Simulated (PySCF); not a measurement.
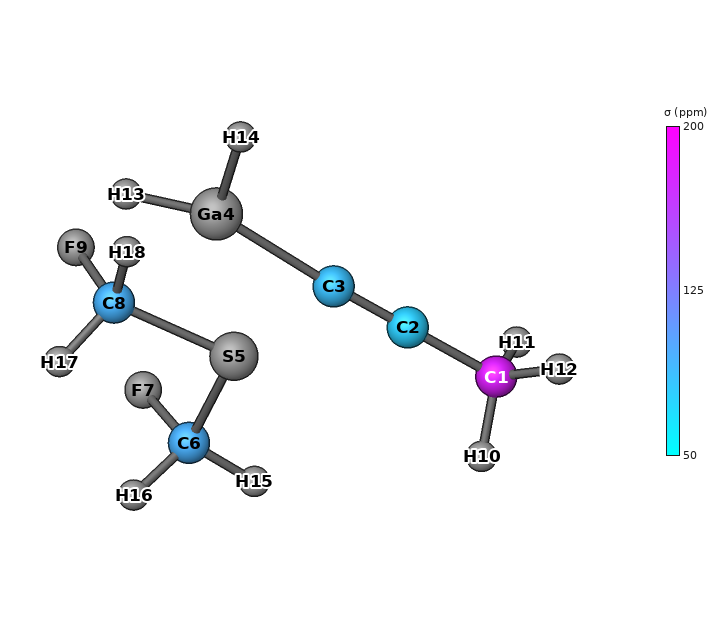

Atoms are coloured by their isotropic NMR shieldings (C only, the others grey). The geometry was computed by an optimisation with GFN2-xTB. No frequency run is at hand to confirm it as a minimum. Properties computed with GIAO PBE0/pcSseg-1 NMR shielding, non-relativistic, gas phase (PySCF 2.14.0).

> Which C atom is the most shielded (lowest chemical shift)?

C1 (180.6 ppm).

> Which C atom is the least shielded (highest chemical shift)?

C2 (77.6 ppm).

> How wide is the range of C shifts?

103.0 ppm.

Give the isotropic NMR shieldings of the C atoms atom by atom.

```csv
atom,σ (ppm)
C1,180.6
C2,77.6
C3,86.3
C6,94.7
C8,93.8
```

The geometry is semi-empirical. Around Ga such bond lengths and angles can be off by a tenth of an ångström or more and by several degrees, and values that hang on the shape move with them.

The PBE0/pcSseg-1 NMR shielding run behind this (18 atoms in its input) took 52 s on one thread of Arm Neoverse V1, with a peak memory of 0.95 GiB. The host was shared, so the time is rough.
